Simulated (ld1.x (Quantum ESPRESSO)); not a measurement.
# Al: pseudopotential generation

Aluminium (Al, Z = 13), core [Ne], reference valence 3s2 3p1, valence charge 3. Level asked for: RRKJ potential, LDA (PZ), non-relativistic, made with ld1.x (Quantum ESPRESSO) 7.5.

### The input
```
 &input
   title='Al', zed=13., rel=0, dft='PZ', iswitch=3,
   config='[Ne] 3s2 3p1 3d-2',
   nld=3, rlderiv=2.95, eminld=-3.0, emaxld=5.0, deld=0.02
 /
 &inputp
   pseudotype=2, tm=.false., lloc=2,
   nlcc=.false.,
   file_pseudopw='Al.UPF', file_wfcaegen='ae.wfc', file_wfcncgen='nc.wfc', file_beta='beta', file_chi='chi'
 /
3
3S  1  0   2.00   0.00  1.95  1.95  0.0
3P  2  1   1.00   0.00  2.45  2.45  0.0
3D  3  2  -2.00   0.20  2.70  2.70  0.0
 &test
   configts(1)='3s2 3p1'
 /
```

Hardware: 1 CPU thread, shared host.

Run as:
```bash
ld1.x < Al.in > Al.out
```

### Output
```
     Program LD1 v.7.5
     --------------------------- All-electron run ----------------------------

     Al

     atomic number is 13.00
     dft =PZ   lsd =0 sic =0 latt =0  beta=0.20 tr2=1.0E-14
     Exchange-correlation= PZ
                           (   1   1   0   0   0   0   0)
     mesh =1135 r(mesh) = 100.48924 a.u. xmin = -7.00 dx = 0.01250
     1 Ry =  13.60569312 eV

     n l     nl                  e(Ry)          e(Ha)          e(eV)
     1 0     1S 1( 2.00)      -110.3120       -55.1560     -1500.8717
     2 0     2S 1( 2.00)        -7.8681        -3.9341      -107.0516
     2 1     2P 1( 6.00)        -5.1266        -2.5633       -69.7510
     3 0     3S 1( 2.00)        -0.5742        -0.2871        -7.8122
     3 1     3P 1( 1.00)        -0.2055        -0.1028        -2.7965

     final scf error:  5.8E-15 reached in  21 iterations

     Etot =    -482.618011 Ry,    -241.309006 Ha,   -6566.352557 eV

     Ekin =     481.327863 Ry,     240.663932 Ha,    6548.799196 eV
     Encl =   -1154.410176 Ry,    -577.205088 Ha,  -15706.550588 eV
     Eh   =     225.339071 Ry,     112.669535 Ha,    3065.894246 eV
     Exc  =     -34.874769 Ry,     -17.437385 Ha,    -474.495411 eV

     normalization and overlap integrals

     s(1S/1S) =  1.000000  <r> =   0.1210  <r2> =    0.0197  r(max) =   0.0789
     s(2S/2S) =  1.000000  <r> =   0.6310  <r2> =    0.4777  r(max) =   0.5016
     s(2P/2P) =  1.000000  <r> =   0.6051  <r2> =    0.4661  r(max) =   0.4264
     s(3S/3S) =  1.000000  <r> =   2.5388  <r2> =    7.5466  r(max) =   2.0597
     s(3P/3P) =  1.000000  <r> =   3.4362  <r2> =   14.2348  r(max) =   2.6447

     ------------------------ End of All-electron run ------------------------

     --------------------- Generating NC pseudopotential ---------------------

      Generating local pot.: lloc=2, matching radius rcloc =   2.7000

      Wfc   3S  rcut= 1.935  Estimated cut-off energy=       32.72 Ry
     l=   0 Node at 0.27874738
      This function has    1 nodes for 0 < r <    1.935

 %%%%%%%%%%%%%%%%%%%%%%%%%%%%%%%%%%%%%%%%%%%%%%%%%%%%%%%%%%%%%%%%%%%%%%%%%%%%%%
     Error in routine compute_phi (1):
     phi has nodes before r_c
 %%%%%%%%%%%%%%%%%%%%%%%%%%%%%%%%%%%%%%%%%%%%%%%%%%%%%%%%%%%%%%%%%%%%%%%%%%%%%%

     stopping ...
```

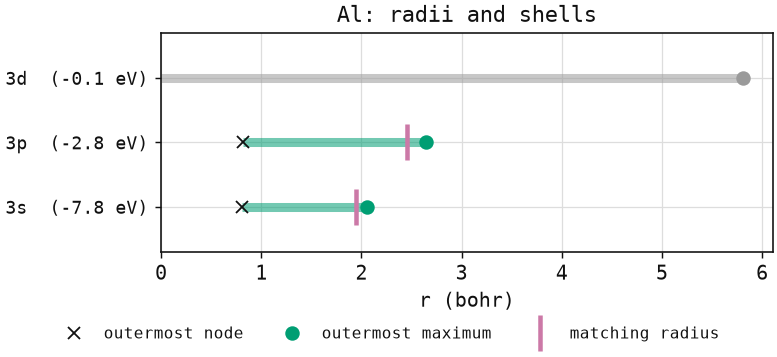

Figure 1. Outer shells of the all-electron reference atom: each bar runs from the outermost node (or the nucleus) to the outermost maximum of u(r); the tick is the radius chosen for the pseudo-wave. Shells without a tick have no pseudo-wave of their own. Levels, nodes and maxima are from ld1.x, non-relativistic.

- Radii against the shells: 3s: 1.95 bohr, between node and maximum; 3p: 2.45 bohr, between node and maximum.

### What the run reported

```tsv
quantity	value
outcome	ended with an error
```

### What went wrong

The generator stopped with the message “compute_phi: phi has nodes before r_c”. In words: the RRKJ expansion in Bessel functions gave a pseudo-wave with a node inside its radius.

The calculation behind this lasted 0.04 s of wall time on one thread (processor not recorded).
